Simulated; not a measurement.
# Ru on the C site in C: how the atoms around it move

Ru on the C site in C, a crystal with space group Fd3̄m: charge state −1, in a supercell of 128 atoms whose total spin moment was set to 1 μB. The atoms were relaxed with PBEsol.

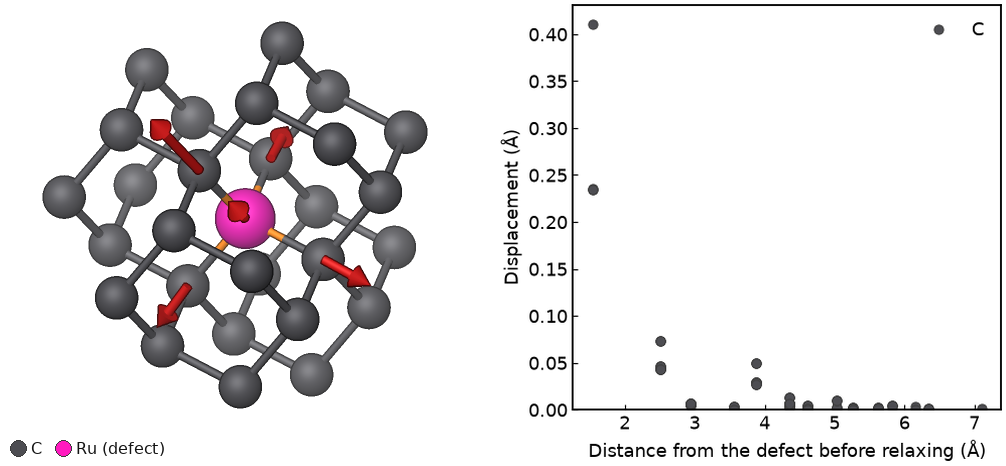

Left: the surroundings of the defect before relaxing, with arrows 4 times as long as the displacements. Right: how far each other atom moves.

The nearest neighbours of the Ru atom are four C. Their distance from it grows from 1.54 to 1.82 Å on average. Ru itself leaves the site's centre by 0.14 Å. The largest displacement of another atom is 0.41 Å; beyond 5.0 Å, half the shortest distance between a defect and its periodic image, no atom moves by more than 0.01 Å.

The run (relaxation of atoms, PBEsol, spin-polarised, RuC127, 128 atoms, charge -1, k-mesh 1×1×1, cutoff 420 eV) took 4.5 min on 4 threads of Arm Neoverse V1, shared host.
